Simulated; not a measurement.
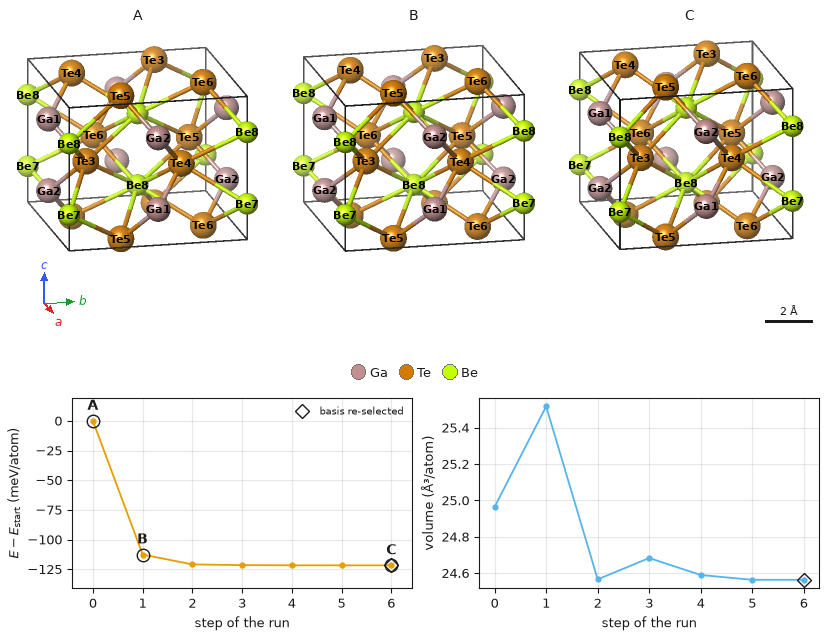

Frames of a relaxation of crystalline BeGaTe2 (a generated structure, set up in I4/mcm), marked on the history of the run. The picture is a ball-and-stick view of the conventional cell (2 times the calculation's cell), seen slightly off an axis. Lengths and directions refer to the drawn axes.

The start is a swapped structure.

Computed with DFT, PAW plane waves, r2SCAN. Settings: plane-wave cutoff 500 eV; k-point mesh 6 × 6 × 6; occupations fermi dirac; smearing width 0.1 eV; no spin polarisation; cell and atoms relaxed; force threshold 0.03 eV/Å; at most 80 steps.

What happens along the run?

Answer. After 5 accepted moves (6 points after the start) the energy has fallen by 122 meV per atom. Largest force component: 1.7 eV/Å at the start, 0.00062 eV/Å at the end. The pressure goes from 6.46 to 0.01 GPa. At 1 point the geometry stayed and the basis and grid were re-selected for the new cell (energy shift of less than 0.05 meV per atom at most each time). The largest moves relative to the cell, 0.23 Å, are those of Te3, Te4, Te5 and Te6. Te5 goes along [−1 −1 0]. Ga and Be stay in place. The volume changes by −1.6 %, with a = b 7.886 → 7.648 Å (−3.0 %), c 6.423 → 6.718 Å (+4.6 %). Some distances before and after: Ga1–Te3 2.485 → 2.664 Å, Te3–Be7 3.339 → 3.246 Å. Among the angles between lasting bonds that change: Ga1–Te3–Ga2 80.5° → 78.2°, Te3–Ga1–Te5 99.5° → 101.8°. The space group stays I4/mcm (No. 140). Cost: 4.3 min on 2 threads of Arm Neoverse V1 (shared host), peak memory 1.2 GiB. From step 0 to 1: Te atoms move most (0.20 Å), volume +2.2 %, energy −113 meV per atom. From step 1 to 6: Te atoms move most (0.04 Å), volume −3.7 %, energy −9.1 meV per atom.

```tsv
step	E − E(0), meV/atom	largest force component, eV/Å	pressure, GPa	volume, Å³/atom	note
0	0.00	1.6920	6.46	24.965	
1	-112.59	0.0317	-0.74	25.518	
2	-120.91	0.0437	0.35	24.566	
3	-121.51	0.0415	-0.01	24.683	
4	-121.68	0.0143	-0.07	24.590	
5	-121.70	0.0006	0.01	24.563	
6	-121.70	0.0006	0.01	24.563	same geometry, new basis
```
